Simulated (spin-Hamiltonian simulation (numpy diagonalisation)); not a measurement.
# EPR spectrum of a silicon-centred radical

This powder spectrum is simulated, not measured: a spin Hamiltonian for a silicon-centred radical with chosen parameters was diagonalised for many field directions at 9.3 GHz.

Parameters: spin S = 1/2; g = 2.0046, 2.0052 and 2.0013 along x, y and z; A⊥(²⁹Si) = −793 MHz and A∥(²⁹Si) = −985 MHz for the 4.7 % of Si atoms that are ²⁹Si; line width 0.23 mT from peak to peak.

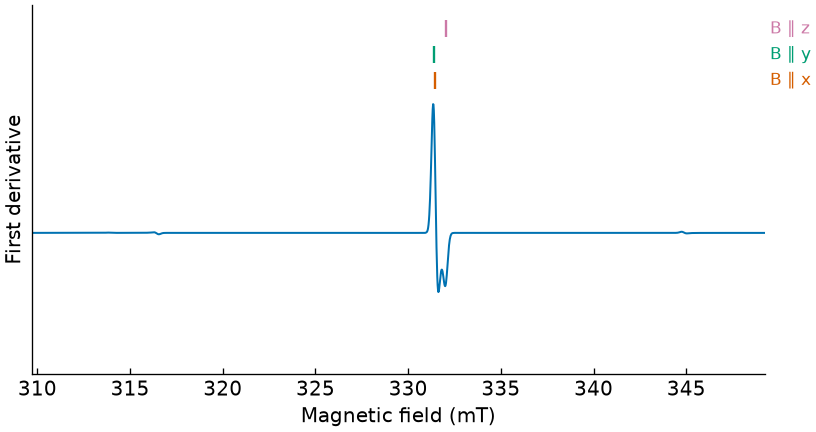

The marks above the curve show where single crystallites absorb with the field along the named axis, hyperfine splitting left out. The main signal is spread out because g depends on direction. It starts near 331.4 mT, where crystallites with the axis of largest g (2.0052) along the field absorb, and ends near 332.0 mT (g = 2.0013). Only 4.7 % of Si atoms are ²⁹Si, so its hyperfine splitting of 28 to 35 mT shows in weak satellites beside a strong signal from atoms without a nuclear spin.
